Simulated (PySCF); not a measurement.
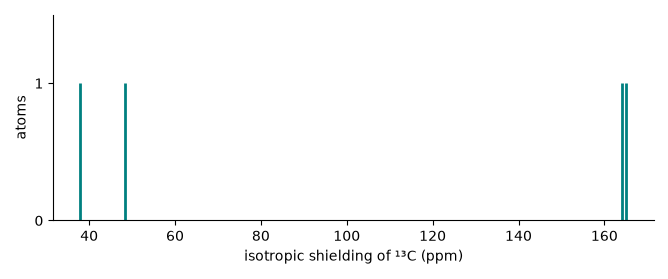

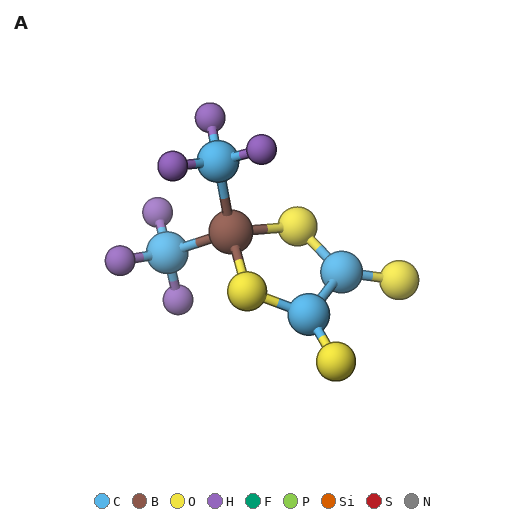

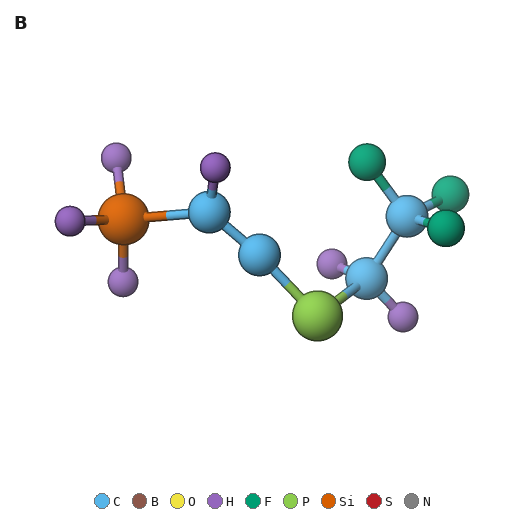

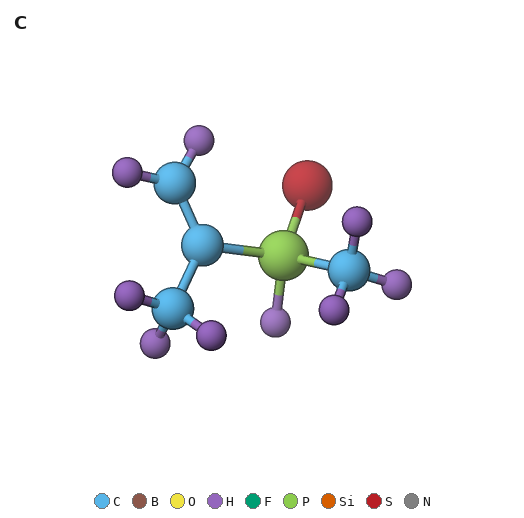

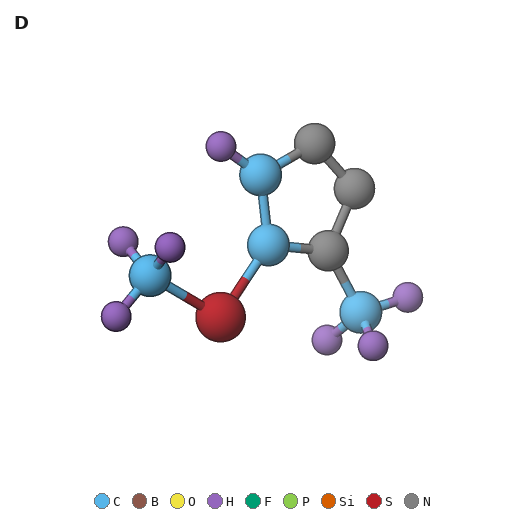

The sticks are computed shieldings of one of the molecules, for one fixed geometry (GFN2-xTB) with near-equal lines merged to their mean. Low shielding means a high chemical shift. Method: GIAO PBE0/pcSseg-1 NMR shielding, non-relativistic, gas phase (PySCF 2.14.0).

Which molecule gives this pattern?

C, `C=C(C)[P@H](C)=S`. Its 4 C atoms give lines at 38.0, 48.3, 164.0, 165.1 ppm.

The geometry is semi-empirical. Around B, P, Si such bond lengths and angles can be off by a tenth of an ångström or more and by several degrees, and values that hang on the shape move with them.

Run times: 4 timed runs behind this (PBE0/pcSseg-1 NMR shielding; inputs of 15 atoms) took 60 s to 1.7 min of wall time each, on one thread (processor not recorded).
